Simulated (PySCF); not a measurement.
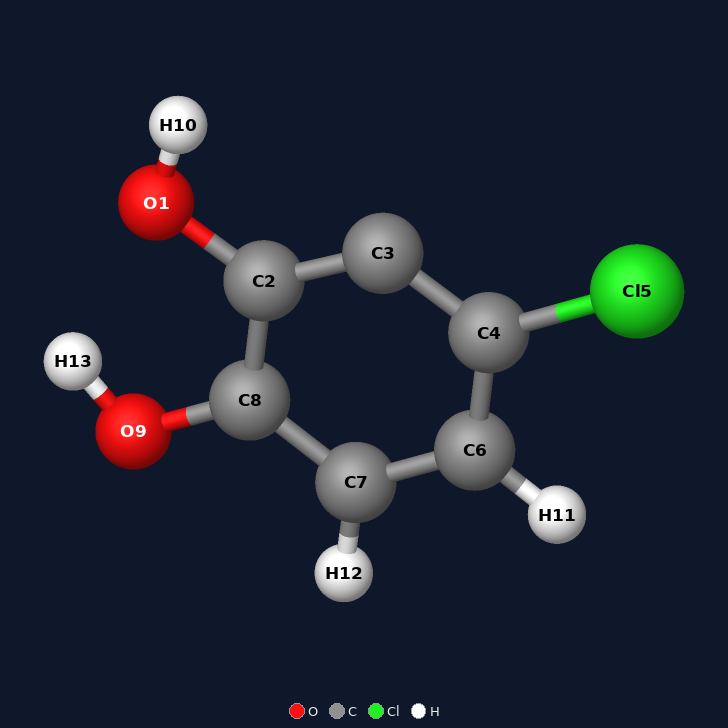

Charge 0, doublet. The geometry was computed by an optimisation with GFN2-xTB. No frequency run is at hand to confirm it as a minimum. Method: UKS B3LYP, pcH-1 on C Cl H O, non-relativistic (PySCF 2.14.0). Fermi-contact and spin-dipolar terms alone, no spin-orbit part.

### Which nucleus has the largest dipolar (anisotropic) hyperfine coupling?

13C at C3: principal values −78.1, −60.9, 139.0 MHz.

List the isotropic and dipolar parts for the nuclei with the largest dipolar parts, one of each equivalent set.

```
atom  isotope  a_iso (MHz)   dipolar part (MHz)
  C3      13C        379.4  −78.1, −60.9, 139.0
  C2      13C         −8.1    −15.0, −4.4, 19.5
  C4      13C        −16.5    −13.8, −4.0, 17.8
 Cl5     35Cl          7.0     −7.1, −4.9, 12.0
 H10       1H          0.1     −6.5, −3.5, 10.0
  O1      17O        −13.0       −8.2, 2.3, 5.9
  C6      13C         35.6      −5.3, −1.3, 6.6
  O9      17O          1.3       −5.8, 2.0, 3.8
```

The PySCF run behind this (13 atoms in its input) took 96 s (wall time) on one thread of Arm Neoverse V1, with a peak memory of 1 GiB. The host was shared with other jobs, which can slow a run.
